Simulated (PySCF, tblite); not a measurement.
# C4H11BO2Si: geometry, infrared bands and NMR shifts

Wanted: the infrared bands and NMR shifts of C4H11BO2Si (`C[C@@H]1CC[SiH2]OBO1`), by calculation.

Programs: tblite 0.8.0 and PySCF 2.14.0, with density-fitted response routines of our own. Each step states its level of theory. These are calculated values for one molecule in the gas phase, unless marked as measured. Atoms are numbered from 0 throughout.

**1. The molecule as given**

19 atoms, charge 0, multiplicity 1; geometry from: force field or distance geometry start.

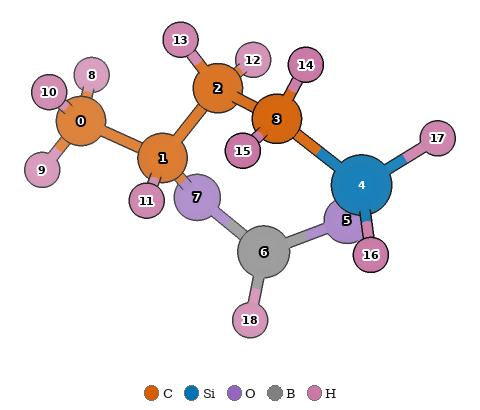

As it starts; carbon orange, silicon blue, oxygen purple, boron grey, hydrogen pink, atoms numbered.

**2. Geometry optimisation with GFN2-xTB**

Job settings and geometry (Å):

```
{"job": {"kind": "relax", "xc": "GFN2-xTB", "basis": "xTB"}, "charge": 0, "multiplicity": 1}
C      2.553700    -0.317900     0.101400
C      1.074700     0.049300    -0.160900
C      0.201800    -0.518700     0.999900
C     -1.064100     0.340100     1.237000
Si    -2.374400     0.188900    -0.098100
O     -1.812400    -0.564800    -1.549200
B     -0.542300     0.088800    -1.883200
O      0.723500    -0.504000    -1.398000
H      2.672700    -1.420700     0.172000
H      3.171000     0.060800    -0.727000
H      2.899600     0.149300     1.043800
H      1.037800     1.159200    -0.166000
H     -0.095400    -1.568800     0.797500
H      0.772500    -0.518500     1.945900
H     -1.538300     0.015400     2.198600
H     -0.786400     1.402300     1.374800
H     -2.884900     1.536300    -0.416700
H     -3.492700    -0.610400     0.422000
H     -0.526100     1.042700    -2.571600
```

Run with:

```bash
OMP_NUM_THREADS=1 python probes_run.py task.json out
```

The driver reads the jobs from task.json and runs them one after another.

What it wrote:

```text
step      E/eV     max force
  0    -690.13334    3.632
  1    -690.57337    2.304
  2    -690.77176    1.024
  3    -690.81388    0.651
  4    -690.86843    0.669
  5    -690.88891    0.680
  6    -690.99094    0.570
  7    -691.02411    0.588
  8    -691.09276    0.601
  9    -691.13347    0.603
 10    -691.21873    0.710
 11    -691.31012    0.746
 12    -691.40853    0.791
 13    -691.48853    0.682
 14    -691.49223    1.464
 15    -691.58279    0.586
 16    -691.61354    0.419
 17    -691.67965    0.692
 18    -691.70826    0.614
 19    -691.74367    0.374
 20    -691.76663    0.419
 21    -691.78801    0.374
 22    -691.80289    0.262
 23    -691.81368    0.264
 24    -691.82188    0.254
 25    -691.82856    0.201
 26    -691.83561    0.194
 27    -691.84044    0.141
 28    -691.84311    0.117
 29    -691.84486    0.114
 30    -691.84686    0.112
 31    -691.84915    0.103
 32    -691.85105    0.106
 33    -691.85234    0.111
 34    -691.85346    0.099
 35    -691.85479    0.078
 36    -691.85616    0.090
 37    -691.85718    0.087
 38    -691.85787    0.061
 39    -691.85850    0.062
 40    -691.85919    0.056
 41    -691.85985    0.066
 42    -691.86039    0.067
 43    -691.86090    0.057
 44    -691.86156    0.068
 45    -691.86240    0.070
 46    -691.86323    0.075
 47    -691.86389    0.057
 48    -691.86455    0.061
 49    -691.86538    0.072
 50    -691.86643    0.083
 51    -691.86748    0.082
 52    -691.86826    0.055
 53    -691.86878    0.053
 54    -691.86919    0.065
 55    -691.86964    0.054
 56    -691.87016    0.055
 57    -691.87076    0.059
 58    -691.87132    0.064
 59    -691.87188    0.055
 60    -691.87237    0.041
 61    -691.87276    0.036
 62    -691.87307    0.041
 63    -691.87337    0.045
 64    -691.87374    0.038
 65    -691.87423    0.050
 66    -691.87480    0.052
 67    -691.87535    0.050
 68    -691.87582    0.048
 69    -691.87625    0.054
 70    -691.87672    0.059
 71    -691.87727    0.051
 72    -691.87777    0.046
 73    -691.87827    0.048
 74    -691.87888    0.050
 75    -691.87966    0.059
 76    -691.88052    0.061
 77    -691.88136    0.067
 78    -691.88209    0.064
 79    -691.88284    0.067
 80    -691.88378    0.090
 81    -691.88500    0.099
 82    -691.88635    0.097
 83    -691.88766    0.080
 84    -691.88874    0.085
 85    -691.88985    0.096
 86    -691.89103    0.105
 87    -691.89252    0.073
 88    -691.89385    0.085
 89    -691.89498    0.088
 90    -691.89575    0.077
 91    -691.89667    0.079
 92    -691.89728    0.068
 93    -691.89768    0.040
 94    -691.89800    0.039
 95    -691.89826    0.038
 96    -691.89844    0.038
 97    -691.89870    0.030
 98    -691.89891    0.034
 99    -691.89903    0.021
100    -691.89908    0.017
101    -691.89911    0.017
102    -691.89915    0.015
103    -691.89919    0.013
104    -691.89921    0.009
```

Step by step: (not every step is listed)

```csv
step,energy from step 0 (eV),largest force (eV/Å)
0,0.0000,3.6319
1,-0.4400,2.3036
2,-0.6384,1.0243
3,-0.6805,0.6508
4,-0.7351,0.6694
5,-0.7556,0.6804
6,-0.8576,0.5705
7,-0.8908,0.5879
8,-0.9594,0.6007
17,-1.5463,0.6917
26,-1.7023,0.1939
35,-1.7215,0.0784
44,-1.7282,0.0682
53,-1.7354,0.0532
62,-1.7397,0.0413
71,-1.7439,0.0515
80,-1.7504,0.0898
89,-1.7616,0.0880
98,-1.7656,0.0337
99,-1.7657,0.0210
100,-1.7657,0.0171
101,-1.7658,0.0173
102,-1.7658,0.0147
103,-1.7659,0.0128
104,-1.7659,0.0094
```

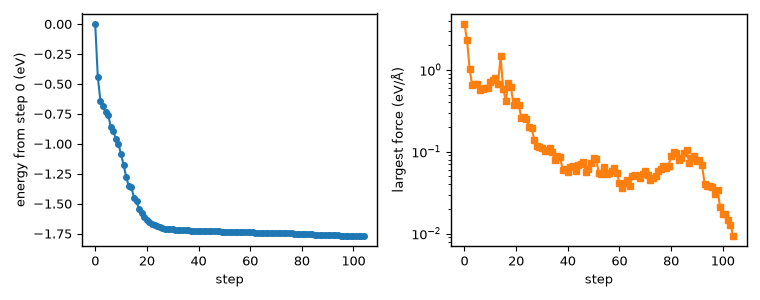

Energy and force, step by step.

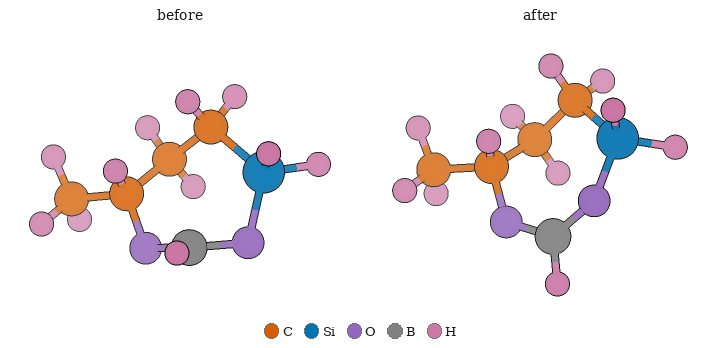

Before and after, at one scale.

Close pairs (by a distance rule), those that changed most:

```csv
bond,before (Å),after (Å),change (Å)
B6–O7,1.480,1.336,-0.144
O5–B6,1.467,1.345,-0.122
Si4–O5,1.729,1.616,-0.113
C3–Si4,1.877,1.915,+0.038
C3–H14,1.120,1.091,-0.029
C0–H8,1.111,1.087,-0.024
C1–O7,1.400,1.423,+0.023
C1–C2,1.559,1.539,-0.021
```

The final coordinates are the input of the step that follows.

**3. Harmonic vibrations with GFN2-xTB**

Job settings and geometry (Å):

```
{"job": {"kind": "ir", "xc": "GFN2-xTB", "basis": "xTB"}, "charge": 0, "multiplicity": 1}
C      2.486707    -0.072691     0.120284
C      0.987502     0.125426    -0.100609
C      0.154047    -0.622929     0.954085
C     -1.063298     0.175786     1.430553
Si    -2.273810     0.565964    -0.000464
O     -1.618389     0.179780    -1.425761
B     -0.489738    -0.250133    -2.017408
O      0.706813    -0.309623    -1.426063
H      2.725991    -1.132854     0.088702
H      3.043559     0.428971    -0.666826
H      2.783577     0.336239     1.082544
H      0.754167     1.199530    -0.040921
H     -0.166679    -1.573505     0.522322
H      0.793398    -0.851445     1.811120
H     -1.565368    -0.391970     2.215927
H     -0.708091     1.092727     1.906134
H     -2.567101     1.998975    -0.072122
H     -3.461748    -0.286024     0.077194
H     -0.531342    -0.602972    -3.136541
```

What it wrote:

```text
mode    cm-1     km/mol
  1      56.5      0.21
  2      97.1      0.19
  3     173.4      1.53
  4     216.3      0.21
  5     238.9      4.71
  6     297.4      4.52
  7     308.7      4.93
  8     338.1      2.43
  9     454.2      8.20
 10     497.7     37.41
 11     518.6     26.67
 12     619.9     27.23
 13     626.5     27.24
 14     662.9     21.57
 15     724.1    131.49
 16     758.4    158.66
 17     761.4    175.14
 18     771.9     61.98
 19     806.1    204.71
 20     836.5     36.43
 21     917.8     12.38
 22     933.9     11.87
 23    1035.0      4.12
 24    1060.9      6.03
 25    1079.5     17.35
 26    1095.5      5.55
 27    1145.0      2.05
 28    1163.6     19.40
 29    1198.1    122.38
 30    1219.2    148.37
 31    1273.4    560.20
 32    1292.1     84.67
 33    1302.9      9.81
 34    1320.4    108.35
 35    1353.5      2.76
 36    1397.2      3.08
 37    1478.0      2.60
 38    1485.9      1.84
 39    1494.2      2.15
 40    1497.9      4.84
 41    2235.8    431.45
 42    2250.9    183.62
 43    2599.6    193.49
 44    2853.5     52.41
 45    2952.9     40.02
 46    2963.0     39.82
 47    2983.2     46.94
 48    2986.1     38.50
 49    3039.5     26.99
 50    3042.2     30.48
 51    3047.9     19.71
```

The strongest bands and the atoms that carry them (share of the mass-weighted mode):

```csv
cm⁻¹,km/mol,atoms
758,158.7,"H16 23 %, Si4 11 %, H15 10 %, C3 10 %"
761,175.1,"H17 37 %, H16 22 %, H14 11 %, C3 10 %"
806,204.7,"Si4 33 %, H17 11 %, B6 11 %, H16 10 %"
1219,148.4,"H14 16 %, O5 14 %, O7 14 %, H13 14 %"
1273,560.2,"B6 45 %, H11 18 %, O7 12 %, O5 12 %"
2236,431.4,"H16 72 %, H17 24 %"
2251,183.6,"H17 73 %, H16 25 %"
2600,193.5,H18 92 %
```

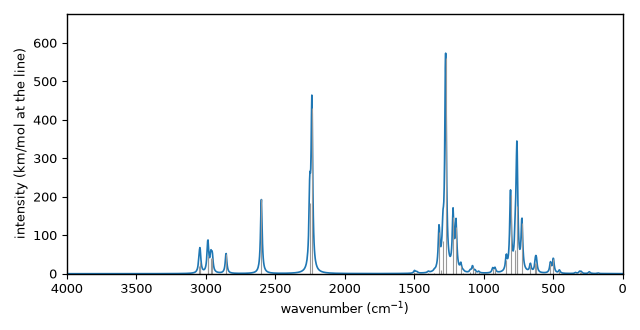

The infrared spectrum from these modes, unscaled. Lines are broadened to a width of 14 cm⁻¹ (Lorentzian).

**4. NMR shieldings: PBE0/pcSseg-1**

The job, as its differences from that of step 3:

```diff
@@ -1,2 +1,2 @@
-{"job": {"kind": "ir", "xc": "GFN2-xTB", "basis": "xTB"}, "charge": 0, "multiplicity": 1}
+{"job": {"kind": "nmr", "xc": "PBE0", "basis": "pcSseg-1"}, "charge": 0, "multiplicity": 1}
 C      2.486707    -0.072691     0.120284
```

Level: GIAO PBE0/pcSseg-1 NMR shielding, non-relativistic, gas phase.

What it wrote:

```text
coarse grid: 16048 points
cycle   1  E = -623.1949615292  dE =  1.040e+00  |g| = 8.896e-01  |ddm| = 3.799e+00
cycle   2  E = -623.0460991844  dE =  1.489e-01  |g| = 1.272e+00  |ddm| = 1.593e+00
cycle   3  E = -623.3402019639  dE = -2.941e-01  |g| = 1.014e-01  |ddm| = 1.044e+00
cycle   4  E = -623.3419227793  dE = -1.721e-03  |g| = 4.341e-02  |ddm| = 1.006e-01
cycle   5  E = -623.3423476310  dE = -4.249e-04  |g| = 1.040e-02  |ddm| = 3.847e-02
cycle   6  E = -623.3423641064  dE = -1.648e-05  |g| = 4.466e-03  |ddm| = 9.093e-03
cycle   7  E = -623.3423676973  dE = -3.591e-06  |g| = 6.602e-04  |ddm| = 3.172e-03
final grid: 149480 points
cycle   8  E = -623.4117922216  dE = -5.383e-05  |g| = 1.225e-02  |ddm| = 3.537e-02
cycle   9  E = -623.4117650897  dE =  2.713e-05  |g| = 1.730e-02  |ddm| = 1.927e-02
cycle  10  E = -623.4118218773  dE = -5.679e-05  |g| = 1.167e-03  |ddm| = 1.144e-02
cycle  11  E = -623.4118221598  dE = -2.825e-07  |g| = 3.091e-04  |ddm| = 1.238e-03
cycle  12  E = -623.4118221785  dE = -1.873e-08  |g| = 1.126e-04  |ddm| = 3.298e-04
cycle  13  E = -623.4118221807  dE = -2.185e-09  |g| = 4.479e-05  |ddm| = 1.026e-04
cycle  14  E = -623.4118221811  dE = -3.522e-10  |g| = 8.979e-06  |ddm| = 3.304e-05
converged SCF energy = -623.4118221811

GIAO shielding tensors (ppm)
atom      isotropic    diamagn.    paramagn.     s11        s22        s33       span
  0 C      159.542     246.102     -86.560    136.114    158.730    183.782     47.669
  1 C      108.745     247.658    -138.912     85.735    106.463    134.038     48.304
  2 C      147.195     251.058    -103.862    128.052    138.599    174.935     46.882
  3 C      169.361     254.432     -85.072    153.057    167.583    187.442     34.385
  4 Si     370.630     879.557    -508.927    322.845    371.135    417.911     95.066
  5 O      215.829     399.227    -183.398    141.808    185.462    320.217    178.409
  6 B       78.533     196.560    -118.027     66.658     75.303     93.637     26.979
  7 O      151.805     396.185    -244.380     38.873    160.799    255.742    216.869
  8 H       30.174      29.756       0.417     26.902     28.565     35.055      8.153
  9 H       30.155      28.994       1.160     25.912     27.699     36.852     10.940
 10 H       30.728      29.899       0.829     26.558     28.878     36.748     10.190
 11 H       27.719      34.407      -6.688     25.806     27.965     29.385      3.579
 12 H       29.920      33.819      -3.899     27.563     29.175     33.021      5.458
 13 H       29.684      33.237      -3.553     23.956     30.632     34.464     10.508
 14 H       30.626      30.769      -0.144     26.062     27.827     37.988     11.926
 15 H       30.509      32.551      -2.043     26.512     28.895     36.119      9.607
 16 H       26.295      28.805      -2.509     22.872     24.439     31.574      8.702
 17 H       26.496      28.544      -2.048     22.488     24.897     32.102      9.614
 18 H       27.721      29.698      -1.978     23.923     26.953     32.286      8.363
```

Wall time 65 s (1 thread of Arm Neoverse N1, shared host); peak memory 0.88 GiB.

The references, computed at this level on geometries of the same kind, shield at (ppm): ¹H TMS 31.72, ¹³C TMS 186.9, ²⁹Si TMS 349.2, ¹⁷O H2O 336.1, ¹¹B BF3·OEt2 100.1. Their shielding less the atom's gives the shift. The references are single molecules in the gas phase, so shifts against H2O, NH3, PH3, H3PO4 or CFCl3 are not on the usual liquid scales and can be off by tens of ppm. Atoms listed in one row are averaged.

```csv
atoms,environment,σ (ppm),δ (ppm),δ scaled to CDCl3
C1,sp3 CH bonded to O,108.7,78.2,74.4
C2,sp3 CH2 in a ring,147.2,39.7,36.9
C0,methyl carbon,159.5,27.4,24.8
C3,sp3 CH2 bonded to Si,169.4,17.6,15.2
H16,"hydrogen on a silicon bonded to C, O, in a 7-membered ring",26.30,5.42,–
H17,"hydrogen on a silicon bonded to C, O, in a 7-membered ring",26.50,5.22,–
H11,hydrogen on an sp3 CH bonded to O,27.72,4.00,3.87
H18,"hydrogen on a boron bonded to 2 O, in a 7-membered ring",27.72,4.00,–
H13,hydrogen on an sp3 CH2 in a ring,29.68,2.03,2.02
H12,hydrogen on an sp3 CH2 in a ring,29.92,1.80,1.80
"H8, H9, H10",hydrogen on a methyl carbon,30.35,1.36,1.39
H15,hydrogen on an sp3 CH2 bonded to Si,30.51,1.21,1.24
H14,hydrogen on an sp3 CH2 bonded to Si,30.63,1.09,1.13
Si4,"silicon bonded to C, O, 2 H, in a 7-membered ring",370.6,-21.5,–
O7,"oxygen bonded to C, B, in a 7-membered ring",151.8,184.3,–
O5,"oxygen bonded to B, Si, in a 7-membered ring",215.8,120.2,–
B6,"boron bonded to 2 O, H, in a 7-membered ring",78.5,21.5,–
```

The scaled column applies a straight-line fit of computed shieldings to shifts measured in CDCl3 (root-mean-square error 0.16 ppm for H, 1.9 ppm for C).

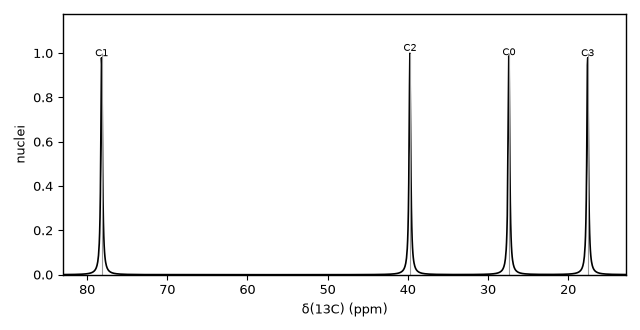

¹³C lines at the computed shifts, without couplings. Lines are broadened to a width of 0.24 ppm (Lorentzian).

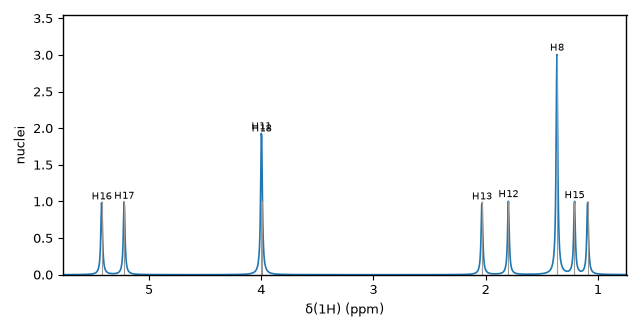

¹H lines at the computed shifts, without couplings. Lines are broadened to a width of 0.02 ppm (Lorentzian).

The run also stored atomic charges by several schemes (e):

```csv
atoms,Mulliken,IAO,Hirshfeld,ESP fit
C0,-0.21,-0.42,-0.12,-0.68
C1,-0.02,0.10,0.06,0.56
C2,-0.23,-0.26,-0.07,-0.19
C3,-0.55,-0.57,-0.16,-0.21
Si4,0.86,1.01,0.41,0.53
O5,-0.61,-0.65,-0.25,-0.50
B6,0.52,0.36,0.21,0.65
O7,-0.49,-0.40,-0.17,-0.56
```

ESP fit charges:

C0 -0.68; C1 0.56; C2 -0.19; C3 -0.21; Si4 0.53; O5 -0.50; B6 0.65; O7 -0.56; H8 0.18; H9 0.18; H10 0.16; H11 0.01; H12 0.09; H13 0.06; H14 0.07; H15 0.04; H16 -0.11; H17 -0.11; H18 -0.17

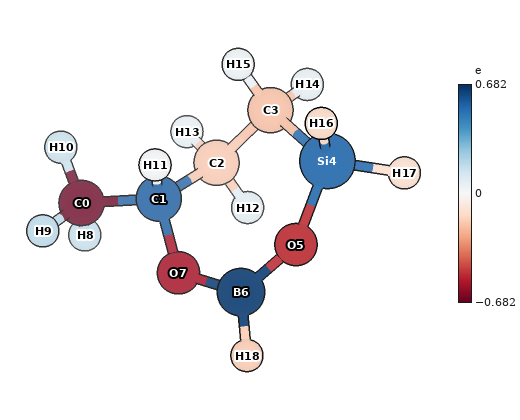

ESP fit charges, as colours on the atoms.

Mayer bond orders: C0–C1 1.06, C1–C2 0.97, C2–C3 1.03, C3–Si4 0.88, Si4–O5 0.93, O5–B6 1.08, B6–O7 1.20, O7–C1 0.83.

Ring of atoms C1, C2, C3, Si4, O5, B6, O7: NICS(0) -0.8, NICS(1) -1.4, NICS(1)zz 2.8 ppm (means of both faces).

**5. Results**

```
                                                              quantity                                                     value
                             strongest single infrared mode (GFN2-xTB)                                     1273 cm⁻¹, 560 km/mol
                                          zero-point energy (GFN2-xTB)                                             93.6 kcal/mol
                                ¹³C shifts against TMS (PBE0/pcSseg-1)                                78.2, 39.7, 27.4, 17.6 ppm
¹H shifts against TMS (PBE0/pcSseg-1, means over atoms taken as alike)  5.42, 5.22, 4.00, 4.00, 2.03, 1.80, 1.36, 1.21, 1.09 ppm
                               ²⁹Si shifts against TMS (PBE0/pcSseg-1)                                                 -21.5 ppm
                                ¹⁷O shifts against H2O (PBE0/pcSseg-1)                                          184.3, 120.2 ppm
                           ¹¹B shifts against BF3·OEt2 (PBE0/pcSseg-1)                                                  21.5 ppm
```

In words: Relaxing lowered the energy by 1.766 eV in 104 steps; the close pair that moved most is B6–O7, from 1.480 to 1.336 Å. All 51 modes are real, so the xTB geometry is a minimum. The strongest single mode, at 1273 cm⁻¹, is carried by B6, H11, O7, O5. Unscaled tight-binding wavenumbers are off by several per cent, some by more. Its intensities can rank the bands wrongly. The most deshielded carbon is C1 (sp3 CH bonded to O), at 78.2 ppm: pulled downfield by the heteroatom. At PBE0/pcSseg-1: Shielding is most anisotropic at O7 (span 217 ppm, paramagnetic term -244 ppm).
